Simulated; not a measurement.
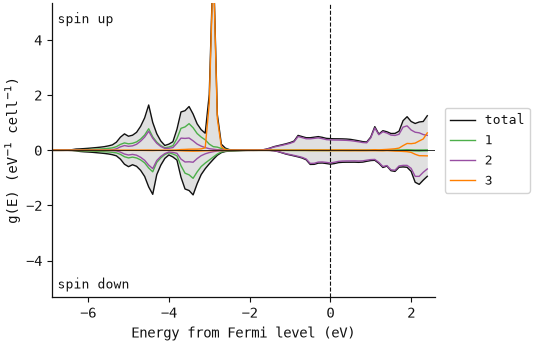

Density of states. Energies are counted from the Fermi level. The partial curves are projected on Löwdin-orthogonalised atomic shells. Spin-down states are drawn negative.

Calculation on CeH$_{2}$, space group Fm-3m (No. 225), 3 atoms in the cell, fluorite type; a = 3.95 Å, b = 3.95 Å, c = 3.95 Å, α = 60.00°, β = 60.00°, γ = 60.00°.

Method: DFT PBE+U by linear response, scalar-relativistic, plane waves, PAW, spin-polarised, 8×8×8 k mesh, Gaussian smearing of 0.05 eV.

**The numbered curves are projections. Which is which? The candidates: Ce 4f, Ce 5d, H 1s.**

1 is H 1s; 2 is Ce 5d; 3 is Ce 4f.

**What is the density of states at the Fermi level?**

It is a metal. The density of states at the Fermi level is about 0.91 per eV and cell (mean within 0.25 eV), or 0.3 per atom.

The run may have settled in a state above the lowest, so this need not be the ground state.

Timing: the run behind this (3 atoms in its input) needed 97 s on 4 threads of AMD EPYC 7B13 (Zen 3), with a peak memory of 1.3 GiB. The host was shared, so the time is rough. The program was a development build.
